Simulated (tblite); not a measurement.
# Run report: C3H9F2Si2, geometry relaxation (part 1 of 4)

The run: geometry relaxation of C3H9F2Si2, multiplicity 2. Method and program: GFN2-xTB geometry optimisation, gas phase (tblite 0.8.0).

It belongs to a series of runs on one base structure; here: H added to sp2 C.

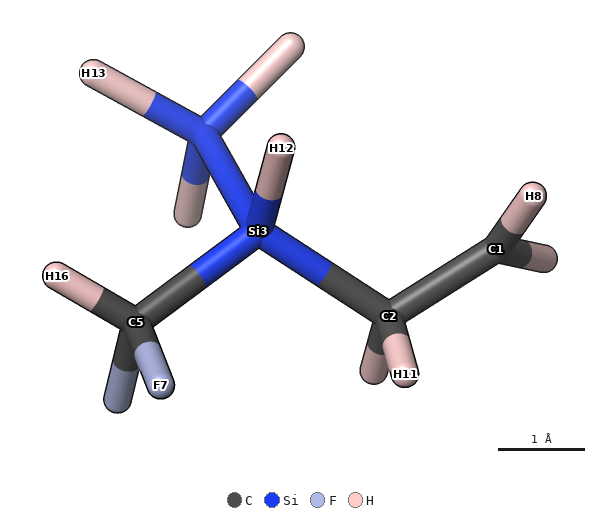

The structure as given in the input (stick view, seen at a tilt; atoms are numbered from 1 in the order of the input). Bond lengths as drawn: C–C 1.50 Å, C–F 1.35 to 1.37 Å, C–H 1.08 to 1.10 Å, C–Si 1.83 to 1.86 Å, H–Si 1.48 to 1.50 Å and Si–Si 2.32 Å.

## Input
```
{"job": {"kind": "relax", "xc": "GFN2-xTB", "basis": "xTB"}, "charge": 0, "multiplicity": 2}
C      2.387100     0.739300    -0.238100
C      1.403400    -0.354000    -0.537000
Si    -0.236000    -0.230300     0.336400
Si    -1.425600     1.555600    -0.537100
C     -1.294400    -1.696500     0.029800
F     -1.454600    -1.883000    -1.318000
F     -0.669000    -2.808200     0.483000
H      2.782300     0.888900     0.767400
H      2.800600     1.327600    -1.046700
H      1.245300    -0.409700    -1.606200
H      1.877700    -1.307600    -0.245000
H     -0.035900    -0.017700     1.801000
H     -2.786100     1.581800     0.091400
H     -1.567800     1.424600    -2.004700
H     -0.747400     2.843400    -0.222300
H     -2.287200    -1.645300     0.492800
```

The first line tells a small driver script what to run in tblite; the rest is the geometry in Å.

Launch command:
```bash
OMP_NUM_THREADS=1 python <driver script> task.json out
```

## The program's output
```
step      E/eV     max force
  0    -648.01490    3.156
  1    -648.20270    1.384
  2    -648.27923    0.424
  3    -648.30114    0.334
  4    -648.31559    0.252
  5    -648.32656    0.270
  6    -648.33603    0.241
  7    -648.34511    0.198
  8    -648.35486    0.238
  9    -648.36436    0.204
 10    -648.37209    0.219
 11    -648.37764    0.174
 12    -648.38154    0.130
 13    -648.38465    0.132
 14    -648.38760    0.118
 15    -648.39048    0.132
 16    -648.39349    0.135
 17    -648.39691    0.137
 18    -648.40069    0.189
 19    -648.40424    0.177
 20    -648.40686    0.124
 21    -648.40869    0.094
 22    -648.41012    0.098
 23    -648.41139    0.112
 24    -648.41276    0.106
 25    -648.41420    0.105
 26    -648.41567    0.120
 27    -648.41728    0.143
 28    -648.41911    0.136
 29    -648.42083    0.095
 30    -648.42203    0.080
 31    -648.42287    0.087
 32    -648.42355    0.088
 33    -648.42403    0.092
 34    -648.42443    0.048
 35    -648.42491    0.069
 36    -648.42574    0.077
 37    -648.42624    0.067
 38    -648.42667    0.036
 39    -648.42682    0.031
 40    -648.42693    0.033
 41    -648.42704    0.035
 42    -648.42714    0.023
 43    -648.42724    0.026
 44    -648.42736    0.031
 45    -648.42758    0.055
 46    -648.42792    0.075
 47    -648.42832    0.065
 48    -648.42857    0.036
 49    -648.42868    0.034
 50    -648.42877    0.031
 51    -648.42892    0.042
 52    -648.42920    0.049
 53    -648.42949    0.045
 54    -648.42969    0.037
 55    -648.42981    0.027
 56    -648.42995    0.033
 57    -648.43010    0.034
 58    -648.43023    0.022
 59    -648.43031    0.023
 60    -648.43040    0.024
 61    -648.43051    0.025
 62    -648.43062    0.029
 63    -648.43071    0.022
 64    -648.43076    0.017
 65    -648.43079    0.015
 66    -648.43083    0.018
 67    -648.43088    0.023
 68    -648.43092    0.017
 69    -648.43096    0.015
 70    -648.43100    0.019
 71    -648.43104    0.022
 72    -648.43111    0.025
 73    -648.43120    0.029
 74    -648.43128    0.023
 75    -648.43133    0.019
 76    -648.43136    0.017
 77    -648.43139    0.016
 78    -648.43143    0.018
 79    -648.43146    0.012
 80    -648.43148    0.011
 81    -648.43150    0.011
 82    -648.43151    0.013
 83    -648.43154    0.018
 84    -648.43159    0.020
 85    -648.43165    0.022
 86    -648.43169    0.014
 87    -648.43172    0.013
 88    -648.43175    0.015
 89    -648.43179    0.021
 90    -648.43188    0.033
 91    -648.43199    0.034
 92    -648.43206    0.020
 93    -648.43208    0.007
```

## Trajectory as extended XYZ (Å, eV, eV/Å), 49 of the 94 frames kept, from step=0 to step=93
```
16
Properties=species:S:1:pos:R:3:forces:R:3 step=0 energy=-648.01490
C     2.3871    0.7393   -0.2381   -0.4100  -0.3850   0.0000
C     1.4034   -0.3540   -0.5370    2.0600   0.1270   0.0190
Si   -0.2360   -0.2303    0.3364    0.2790   2.9430   1.1060
Si   -1.4256    1.5556   -0.5371   -0.2440   0.3000   0.0680
C    -1.2944   -1.6965    0.0298   -0.7140  -1.3140  -0.2970
F    -1.4546   -1.8830   -1.3180   -0.1820  -0.0420   0.1300
F    -0.6690   -2.8082    0.4830   -0.0830  -0.5890   0.1220
H     2.7823    0.8889    0.7674   -0.3170  -0.1640  -0.5900
H     2.8006    1.3276   -1.0467   -0.2060  -0.1330   0.3320
H     1.2453   -0.4097   -1.6062   -0.0360   0.0200  -0.3010
H     1.8777   -1.3076   -0.2450   -0.1200   0.0380   0.0080
H    -0.0359   -0.0177    1.8010   -0.0470  -0.4280  -0.2890
H    -2.7861    1.5818    0.0914    0.4180   0.0940  -0.3130
H    -1.5678    1.4246   -2.0047   -0.0580   0.1480   0.2850
H    -0.7474    2.8434   -0.2223   -0.2610  -0.3840  -0.1550
H    -2.2872   -1.6453    0.4928   -0.0810  -0.2310  -0.1230
16
Properties=species:S:1:pos:R:3:forces:R:3 step=2 energy=-648.27923
C     2.3810    0.7335   -0.2405    0.1170   0.0390  -0.0850
C     1.4572   -0.3515   -0.5407    0.0080  -0.0930  -0.1030
Si   -0.2301   -0.1488    0.3623    0.1420   0.3690  -0.1530
Si   -1.4354    1.5689   -0.5372   -0.1870   0.2910  -0.1360
C    -1.3017   -1.7193    0.0265    0.2830   0.1750   0.1850
F    -1.4623   -1.8866   -1.3174   -0.1060  -0.0870   0.0680
F    -0.6723   -2.8319    0.4873   -0.1590  -0.2350  -0.0160
H     2.7717    0.8827    0.7490   -0.0800  -0.0910  -0.0500
H     2.7925    1.3235   -1.0342   -0.0630   0.1520   0.0260
H     1.2460   -0.4086   -1.6120    0.1190   0.0170   0.0240
H     1.8759   -1.3119   -0.2423    0.0300  -0.2380   0.1370
H    -0.0362   -0.0325    1.7983    0.0690  -0.2430   0.3130
H    -2.7725    1.5858    0.0803    0.0570   0.1090  -0.1440
H    -1.5701    1.4302   -1.9943   -0.0660   0.1110   0.1190
H    -0.7567    2.8316   -0.2279   -0.1170   0.0030  -0.0840
H    -2.2946   -1.6562    0.4894   -0.0480  -0.2800  -0.0990
16
Properties=species:S:1:pos:R:3:forces:R:3 step=4 energy=-648.31559
C     2.3850    0.7326   -0.2458    0.0820  -0.0650  -0.0600
C     1.4704   -0.3567   -0.5454   -0.1380  -0.1100   0.0340
Si   -0.2212   -0.1132    0.3620    0.0680  -0.2070  -0.0360
Si   -1.4466    1.5863   -0.5441   -0.0100   0.0740  -0.0440
C    -1.2905   -1.7167    0.0347    0.0630   0.0710   0.0820
F    -1.4687   -1.8914   -1.3121    0.0300   0.0100   0.1540
F    -0.6814   -2.8482    0.4872   -0.0880   0.0250  -0.0370
H     2.7657    0.8766    0.7435    0.0130  -0.0440   0.0870
H     2.7877    1.3322   -1.0312   -0.0160   0.2250  -0.0800
H     1.2529   -0.4080   -1.6131    0.1240  -0.0490  -0.0360
H     1.8762   -1.3241   -0.2347   -0.0320  -0.0670   0.0710
H    -0.0324   -0.0493    1.8128    0.0630  -0.1800   0.1010
H    -2.7685    1.5929    0.0707   -0.1780   0.1130  -0.0310
H    -1.5746    1.4376   -1.9875   -0.0860   0.0910  -0.1210
H    -0.7645    2.8316   -0.2336   -0.0170   0.2480  -0.0400
H    -2.2969   -1.6732    0.4834    0.1220  -0.1360  -0.0410
16
Properties=species:S:1:pos:R:3:forces:R:3 step=6 energy=-648.33603
C     2.3932    0.7271   -0.2529    0.0690  -0.0910  -0.0090
C     1.4717   -0.3660   -0.5463    0.0860   0.0360   0.0090
Si   -0.2124   -0.1044    0.3612   -0.0950  -0.1730   0.1390
Si   -1.4535    1.6013   -0.5502    0.0840  -0.0480   0.0770
C    -1.2805   -1.7120    0.0445   -0.0930  -0.1110  -0.0320
F    -1.4701   -1.8930   -1.2995    0.0980   0.0820  -0.0050
F    -0.6916   -2.8569    0.4853    0.0920   0.0310   0.0420
H     2.7626    0.8697    0.7446    0.0090  -0.0250  -0.0390
H     2.7826    1.3518   -1.0334   -0.1080   0.0590   0.0650
H     1.2655   -0.4118   -1.6163    0.0770  -0.1160  -0.0220
H     1.8739   -1.3355   -0.2255   -0.0560   0.0470   0.0090
H    -0.0258   -0.0722    1.8268    0.0480  -0.1340  -0.1240
H    -2.7781    1.6053    0.0625   -0.1370   0.1040  -0.0320
H    -1.5835    1.4486   -1.9921   -0.0760   0.0840  -0.1390
H    -0.7707    2.8486   -0.2400   -0.0320   0.2140  -0.0470
H    -2.2908   -1.6918    0.4781    0.0340   0.0420   0.1100
16
Properties=species:S:1:pos:R:3:forces:R:3 step=8 energy=-648.35486
C     2.4072    0.7155   -0.2604    0.0410  -0.0590   0.0280
C     1.4762   -0.3724   -0.5471    0.1220   0.0790  -0.0380
Si   -0.2114   -0.1117    0.3676   -0.1090   0.0580   0.0260
Si   -1.4542    1.6127   -0.5511    0.0250  -0.0140   0.0440
C    -1.2762   -1.7141    0.0525   -0.0850  -0.1550  -0.0470
F    -1.4637   -1.8883   -1.2891    0.0790   0.0660  -0.1580
F    -0.6937   -2.8628    0.4868    0.1930  -0.0320   0.0780
H     2.7610    0.8614    0.7434    0.0340  -0.0050  -0.0770
H     2.7689    1.3752   -1.0304   -0.1650  -0.0660   0.1440
H     1.2837   -0.4246   -1.6202    0.0120  -0.1230   0.0210
H     1.8678   -1.3432   -0.2157   -0.0290   0.0750  -0.0020
H    -0.0153   -0.1045    1.8323    0.0480  -0.0950  -0.1220
H    -2.7968    1.6254    0.0514    0.0720   0.0830  -0.0920
H    -1.5977    1.4660   -2.0053   -0.0230   0.0810   0.0910
H    -0.7799    2.8806   -0.2502   -0.1070  -0.0070  -0.0720
H    -2.2834   -1.7062    0.4822   -0.1080   0.1160   0.1780
16
Properties=species:S:1:pos:R:3:forces:R:3 step=10 energy=-648.37209
C     2.4236    0.6999   -0.2659   -0.0040  -0.0180   0.0450
C     1.4863   -0.3746   -0.5499   -0.0710  -0.0160  -0.0140
Si   -0.2169   -0.1160    0.3734   -0.0150   0.1060  -0.1750
Si   -1.4537    1.6235   -0.5497   -0.0430   0.0390  -0.0250
C    -1.2772   -1.7255    0.0577    0.0100   0.0040   0.0010
F    -1.4523   -1.8799   -1.2884    0.0030  -0.0340  -0.0610
F    -0.6831   -2.8698    0.4928    0.1040   0.0210  -0.0020
H     2.7628    0.8528    0.7387    0.0900   0.0030   0.0340
H     2.7441    1.3949   -1.0188   -0.1290  -0.0250   0.0520
H     1.3024   -0.4457   -1.6228   -0.0360  -0.0670   0.0160
H     1.8600   -1.3459   -0.2055    0.0110   0.0320   0.0400
H    -0.0014   -0.1432    1.8301    0.0500  -0.0450  -0.0340
H    -2.8101    1.6513    0.0341    0.1610   0.0530  -0.0840
H    -1.6130    1.4888   -2.0112    0.0310   0.0510   0.2110
H    -0.7966    2.9115   -0.2654   -0.1140  -0.1380  -0.0590
H    -2.2825   -1.7133    0.4976   -0.0490   0.0360   0.0540
16
Properties=species:S:1:pos:R:3:forces:R:3 step=12 energy=-648.38154
C     2.4314    0.6899   -0.2656   -0.0440   0.0010   0.0410
C     1.4889   -0.3766   -0.5517   -0.1040  -0.0550   0.0320
Si   -0.2213   -0.1113    0.3677    0.0320  -0.0080  -0.1020
Si   -1.4551    1.6304   -0.5495    0.0010  -0.0110   0.0030
C    -1.2782   -1.7319    0.0597    0.0540   0.1180   0.0050
F    -1.4461   -1.8777   -1.2910   -0.0520  -0.0900   0.0750
F    -0.6708   -2.8712    0.4956    0.0010   0.1040  -0.0580
H     2.7696    0.8482    0.7380    0.0860  -0.0260   0.0600
H     2.7223    1.4038   -1.0092   -0.0850   0.0400  -0.0200
H     1.3097   -0.4614   -1.6237   -0.0350  -0.0190  -0.0030
H     1.8562   -1.3448   -0.1976    0.0080  -0.0190   0.0670
H     0.0091   -0.1663    1.8244    0.0330   0.0020  -0.0730
H    -2.8079    1.6685    0.0202    0.0250   0.0340   0.0030
H    -1.6191    1.5040   -2.0024    0.0330   0.0110   0.0470
H    -0.8123    2.9199   -0.2769   -0.0280  -0.0380  -0.0110
H    -2.2841   -1.7145    0.5088    0.0750  -0.0440  -0.0660
16
Properties=species:S:1:pos:R:3:forces:R:3 step=14 energy=-648.38760
C     2.4317    0.6848   -0.2617   -0.0700   0.0290   0.0140
C     1.4839   -0.3807   -0.5506    0.0510  -0.0240   0.0280
Si   -0.2221   -0.1089    0.3572    0.0290  -0.0160   0.0450
Si   -1.4554    1.6324   -0.5484    0.0280  -0.0410   0.0380
C    -1.2759   -1.7281    0.0600    0.0250   0.0560  -0.0380
F    -1.4464   -1.8829   -1.2889   -0.0710  -0.0670   0.0350
F    -0.6619   -2.8639    0.4936    0.0200   0.0830  -0.0150
H     2.7801    0.8439    0.7411    0.0320  -0.0660  -0.0300
H     2.7031    1.4097   -1.0042   -0.0790   0.0160   0.0190
H     1.3103   -0.4718   -1.6238   -0.0130  -0.0010   0.0240
H     1.8547   -1.3446   -0.1887   -0.0150  -0.0350   0.0540
H     0.0172   -0.1777    1.8143    0.0160   0.0310  -0.0950
H    -2.8039    1.6800    0.0131   -0.0880   0.0160   0.0650
H    -1.6195    1.5127   -1.9936    0.0190  -0.0180  -0.1150
H    -0.8229    2.9206   -0.2839    0.0510   0.0710   0.0300
H    -2.2805   -1.7166    0.5113    0.0680  -0.0320  -0.0570
16
Properties=species:S:1:pos:R:3:forces:R:3 step=16 energy=-648.39349
C     2.4271    0.6819   -0.2571   -0.0610   0.0410  -0.0120
C     1.4819   -0.3873   -0.5476    0.1350  -0.0090   0.0020
Si   -0.2207   -0.1081    0.3486   -0.0010   0.0450   0.0570
Si   -1.4545    1.6327   -0.5455   -0.0290   0.0420  -0.0170
C    -1.2713   -1.7203    0.0578   -0.0310  -0.0760  -0.0690
F    -1.4522   -1.8931   -1.2849   -0.0590  -0.0150  -0.0920
F    -0.6508   -2.8506    0.4908    0.0950   0.0050   0.0540
H     2.7933    0.8340    0.7420   -0.0050  -0.0830  -0.0840
H     2.6772    1.4178   -0.9976   -0.0710   0.0020   0.0500
H     1.3106   -0.4828   -1.6217    0.0180  -0.0020   0.0520
H     1.8519   -1.3475   -0.1752   -0.0140  -0.0340   0.0250
H     0.0271   -0.1876    1.7985    0.0160   0.0450   0.0030
H    -2.8064    1.6934    0.0103   -0.0600  -0.0100   0.0640
H    -1.6186    1.5205   -1.9929    0.0200  -0.0330  -0.0960
H    -0.8301    2.9271   -0.2889    0.0680   0.0560   0.0430
H    -2.2723   -1.7213    0.5101   -0.0190   0.0250   0.0200
16
Properties=species:S:1:pos:R:3:forces:R:3 step=17 energy=-648.39691
C     2.4230    0.6808   -0.2549   -0.0360   0.0330  -0.0200
C     1.4847   -0.3920   -0.5458    0.0870  -0.0160  -0.0010
Si   -0.2196   -0.1061    0.3449   -0.0240   0.0520   0.0030
Si   -1.4549    1.6348   -0.5443   -0.0660   0.1020  -0.0610
C    -1.2689   -1.7174    0.0549   -0.0460  -0.1120  -0.0650
F    -1.4573   -1.8998   -1.2844   -0.0400   0.0040  -0.1280
F    -0.6415   -2.8427    0.4905    0.1140  -0.0200   0.0630
H     2.8013    0.8253    0.7403   -0.0030  -0.0760  -0.0690
H     2.6586    1.4238   -0.9921   -0.0590   0.0220   0.0390
H     1.3120   -0.4900   -1.6191    0.0360  -0.0100   0.0450
H     1.8497   -1.3507   -0.1657    0.0020  -0.0310   0.0090
H     0.0340   -0.1938    1.7892    0.0180   0.0500   0.0790
H    -2.8101    1.7021    0.0099   -0.0130  -0.0240   0.0470
H    -1.6179    1.5251   -1.9953    0.0240  -0.0360  -0.0390
H    -0.8331    2.9337   -0.2913    0.0580   0.0170   0.0420
H    -2.2674   -1.7243    0.5098   -0.0530   0.0450   0.0530
16
Properties=species:S:1:pos:R:3:forces:R:3 step=19 energy=-648.40424
C     2.4126    0.6795   -0.2510    0.0240  -0.0150  -0.0190
C     1.4941   -0.4040   -0.5412   -0.0930  -0.0250   0.0130
Si   -0.2194   -0.0982    0.3359   -0.0770   0.0030  -0.0730
Si   -1.4600    1.6463   -0.5456   -0.0720   0.1330  -0.0920
C    -1.2659   -1.7169    0.0450   -0.0270  -0.0610  -0.0120
F    -1.4709   -1.9152   -1.2900    0.0120   0.0000  -0.0610
F    -0.6142   -2.8255    0.4929    0.0510  -0.0110  -0.0040
H     2.8199    0.8009    0.7331    0.0310  -0.0350   0.0000
H     2.6122    1.4401   -0.9775   -0.0340   0.0790   0.0010
H     1.3178   -0.5079   -1.6116    0.0630  -0.0370  -0.0100
H     1.8452   -1.3598   -0.1433    0.0450  -0.0080  -0.0180
H     0.0511   -0.2053    1.7731   -0.0020   0.0630   0.1330
H    -2.8185    1.7208    0.0111    0.0610  -0.0410   0.0110
H    -1.6153    1.5339   -2.0021    0.0180  -0.0280   0.0460
H    -0.8372    2.9491   -0.2945    0.0360  -0.0410   0.0340
H    -2.2591   -1.7290    0.5124   -0.0360   0.0240   0.0510
16
Properties=species:S:1:pos:R:3:forces:R:3 step=21 energy=-648.40869
C     2.4060    0.6793   -0.2494    0.0290  -0.0480  -0.0140
C     1.4946   -0.4110   -0.5375   -0.0940   0.0050   0.0060
Si   -0.2244   -0.0940    0.3285   -0.0660  -0.0090   0.0020
Si   -1.4661    1.6584   -0.5510    0.0130   0.0190  -0.0150
C    -1.2668   -1.7201    0.0374    0.0080   0.0370   0.0310
F    -1.4787   -1.9243   -1.2973    0.0290  -0.0180   0.0540
F    -0.5961   -2.8155    0.4935   -0.0360   0.0010  -0.0650
H     2.8318    0.7856    0.7282    0.0370  -0.0080   0.0040
H     2.5861    1.4515   -0.9694   -0.0360   0.0630   0.0160
H     1.3232   -0.5184   -1.6075    0.0500  -0.0480  -0.0360
H     1.8460   -1.3646   -0.1334    0.0360   0.0240  -0.0220
H     0.0585   -0.2029    1.7705   -0.0500   0.0660   0.0130
H    -2.8195    1.7259    0.0151    0.0370  -0.0270  -0.0010
H    -1.6113    1.5344   -2.0049   -0.0070  -0.0070   0.0050
H    -0.8343    2.9535   -0.2920    0.0320  -0.0120   0.0240
H    -2.2566   -1.7289    0.5159    0.0170  -0.0370  -0.0020
16
Properties=species:S:1:pos:R:3:forces:R:3 step=23 energy=-648.41139
C     2.4042    0.6775   -0.2500    0.0130  -0.0170  -0.0140
C     1.4881   -0.4129   -0.5356    0.0320   0.0220  -0.0230
Si   -0.2315   -0.0930    0.3259    0.0040   0.0240   0.0520
Si   -1.4679    1.6646   -0.5551    0.0630  -0.0590   0.0380
C    -1.2678   -1.7201    0.0354    0.0090   0.0290   0.0260
F    -1.4803   -1.9289   -1.2984    0.0150   0.0020   0.0540
F    -0.5913   -2.8118    0.4895   -0.0340  -0.0220  -0.0380
H     2.8385    0.7793    0.7258    0.0130  -0.0120  -0.0350
H     2.5756    1.4587   -0.9655   -0.0520   0.0010   0.0570
H     1.3280   -0.5242   -1.6078    0.0080  -0.0330  -0.0110
H     1.8496   -1.3642   -0.1330   -0.0110   0.0400  -0.0080
H     0.0558   -0.1920    1.7723   -0.0750   0.0550  -0.0620
H    -2.8162    1.7225    0.0190    0.0000  -0.0050  -0.0030
H    -1.6087    1.5312   -2.0060   -0.0200   0.0140  -0.0350
H    -0.8280    2.9520   -0.2870    0.0280   0.0160   0.0130
H    -2.2558   -1.7298    0.5171    0.0090  -0.0540  -0.0090
16
Properties=species:S:1:pos:R:3:forces:R:3 step=25 energy=-648.41420
C     2.4036    0.6728   -0.2514    0.0040   0.0300  -0.0110
C     1.4838   -0.4154   -0.5351    0.0970   0.0150  -0.0360
Si   -0.2383   -0.0890    0.3241    0.0870   0.0050  -0.0090
Si   -1.4661    1.6695   -0.5574    0.0400  -0.0420   0.0160
C    -1.2672   -1.7179    0.0352   -0.0030  -0.0400   0.0140
F    -1.4818   -1.9351   -1.2954   -0.0040   0.0510  -0.0160
F    -0.5850   -2.8079    0.4824    0.0080  -0.0440   0.0260
H     2.8499    0.7679    0.7202   -0.0010  -0.0190  -0.0450
H     2.5522    1.4707   -0.9545   -0.0500  -0.0200   0.0570
H     1.3356   -0.5370   -1.6086   -0.0410   0.0010   0.0120
H     1.8517   -1.3621   -0.1290   -0.0430   0.0150   0.0200
H     0.0502   -0.1806    1.7681   -0.0690   0.0440  -0.0220
H    -2.8133    1.7231    0.0209    0.0020   0.0080  -0.0130
H    -1.6083    1.5323   -2.0092   -0.0170   0.0300  -0.0070
H    -0.8216    2.9544   -0.2825    0.0120  -0.0010  -0.0020
H    -2.2530   -1.7368    0.5190   -0.0220  -0.0330   0.0140
16
Properties=species:S:1:pos:R:3:forces:R:3 step=27 energy=-648.41728
C     2.4036    0.6677   -0.2535    0.0030   0.0420  -0.0060
C     1.4869   -0.4194   -0.5367    0.0290  -0.0240  -0.0100
Si   -0.2398   -0.0834    0.3192    0.0810  -0.0720  -0.0940
Si   -1.4619    1.6746   -0.5590   -0.0130   0.0160  -0.0300
C    -1.2658   -1.7185    0.0359    0.0040  -0.0560   0.0080
F    -1.4843   -1.9397   -1.2929   -0.0130   0.0740  -0.0440
F    -0.5736   -2.8051    0.4766    0.0200  -0.0370   0.0520
H     2.8659    0.7504    0.7103    0.0190  -0.0110  -0.0010
H     2.5137    1.4874   -0.9354   -0.0230   0.0320   0.0020
H     1.3430   -0.5556   -1.6086   -0.0590   0.0350   0.0000
H     1.8499   -1.3603   -0.1188   -0.0210  -0.0410   0.0390
H     0.0422   -0.1698    1.7596   -0.0410   0.0390   0.0610
H    -2.8108    1.7295    0.0196    0.0300   0.0080  -0.0210
H    -1.6102    1.5396   -2.0129   -0.0040   0.0380   0.0370
H    -0.8165    2.9606   -0.2802   -0.0020  -0.0350  -0.0140
H    -2.2498   -1.7490    0.5234   -0.0110  -0.0080   0.0200
```

Run time: the GFN2-xTB geometry optimisation behind this (16 atoms in its input) took 0.57 s on one thread of Arm Neoverse V2, with a peak memory of 0.17 GiB. The host was shared with other jobs, which can slow a run.
